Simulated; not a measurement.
# CH6AsCuS (Cu(AsH3)(SMe)): what the fields show

The calculation's input:

```
crystal:
  periodic: [false, false, false]
  atoms:
    - {symbol: Cu, position_ang: [0.288851, -0.707983, 0.133285]}
    - {symbol: As, position_ang: [0.322374, -0.783912, 2.424945]}
    - {symbol: H, position_ang: [1.107909, 0.237013, 3.216724]}
    - {symbol: H, position_ang: [0.867993, -2.012596, 3.115276]}
    - {symbol: H, position_ang: [-0.960754, -0.680599, 3.218159]}
    - {symbol: S, position_ang: [0.298654, -0.735583, -2.014610]}
    - {symbol: C, position_ang: [-0.374721, 0.910432, -2.436266]}
    - {symbol: H, position_ang: [-1.401646, 1.051428, -2.066426]}
    - {symbol: H, position_ang: [-0.401398, 0.990432, -3.533733]}
    - {symbol: H, position_ang: [0.252747, 1.731366, -2.057374]}
basis:
  gaussian: {orbitals: def2-TZVP, initial_orbitals: start.molden}
hamiltonian: {xc: pbe0, dispersion: d4}
scf: {omitted_lower_state_checks: [starts]}
output: {forces: true, orbitals: {seedname: orbitals}}
```

Run with:

```sh
dft run in.yaml --threads 4 --pin off --events-out ev --progress --plain --max-ram 3916MiB
```

Geometry: PBE0-D4/def2-SVP.

The calculation used RKS PBE0-D4/def2-TZVP.

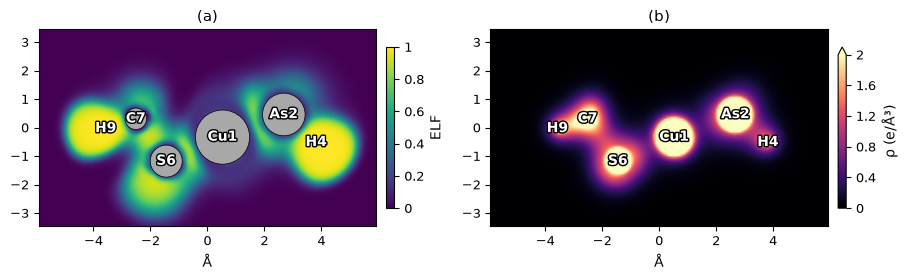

Figure 1. (a) ELF; (b) electron density on the plane of atoms Cu1, S6 and C7. Grey discs cover the atomic cores in the ELF map.

Read the bonding off the picture.

Answer. The plane passes through Cu, As, H, S and C nuclei. C–S (1.83 Å): ρ is about 1.2 e/Å³ halfway; the ELF peaks at about 0.90 between the atoms: localised, covalent bonding. Cu–S (2.15 Å): ρ is about 0.71 e/Å³ halfway; the ELF peaks at about 0.85 in the valence shell of S, 0.9 Å from its nucleus, and is about 0.55 at the midpoint. Cu–As (2.29 Å): the density is about 0.56 e/Å³ at the midpoint; the ELF peaks at about 0.75 between the atoms. C–H (1.10 Å): ρ is about 2 e/Å³ halfway; the ELF climbs to about 1 towards the hydrogen, as it does in any bond to H; an ordinary covalent bond to hydrogen. As–H (1.51 Å): ρ is about 1.2 e/Å³ halfway; the ELF climbs to about 1 towards the hydrogen.

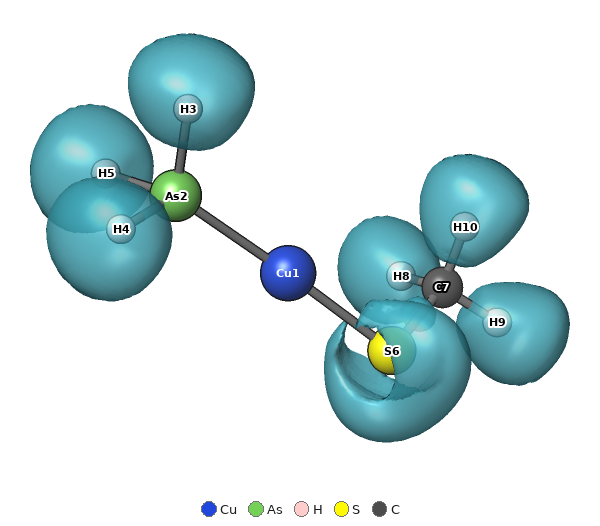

Figure 2. Isosurface of the electron localisation function at 0.85 (cyan), seen at a tilt. Core shells and regions of very low density are left out.

Identify the bonds, lone pairs and shells in this picture.

Answer. The surface consists of one region between bonded C–S atoms (shared pairs), six regions around hydrogen nuclei and one region wrapped around S (its valence shell).

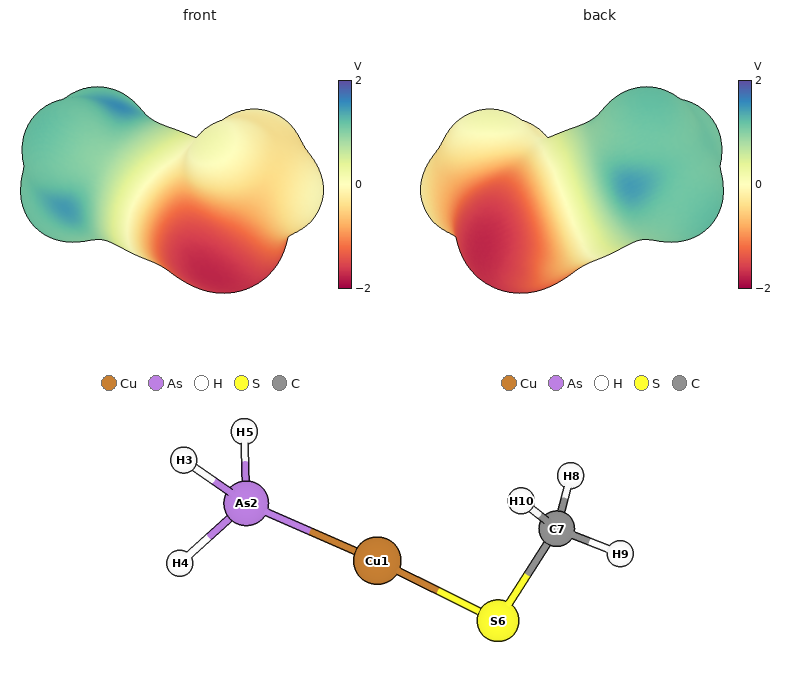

Figure 3. The electrostatic potential painted on the density surface at 0.001 e/bohr³, seen from the front and from behind; the colour scale runs from red (negative) to blue (positive). The bare structure is drawn below in the same view.

Which sites attract a positive test charge, and which a negative one?

Answer. A positive charge is drawn to the negative regions and a negative charge to the positive ones. The most negative region (about −1.7 V, or −39 kcal/mol for a unit charge) lies over S6, the most positive (about +1.5 V, or +35 kcal/mol for a unit charge) over As2.

Cost: the PBE0-D4/def2-TZVP single point behind this (10 atoms in its input) took 5.5 s of wall time on 4 threads of Arm Neoverse V1. The host was shared, so the time is rough. The program was a development build.
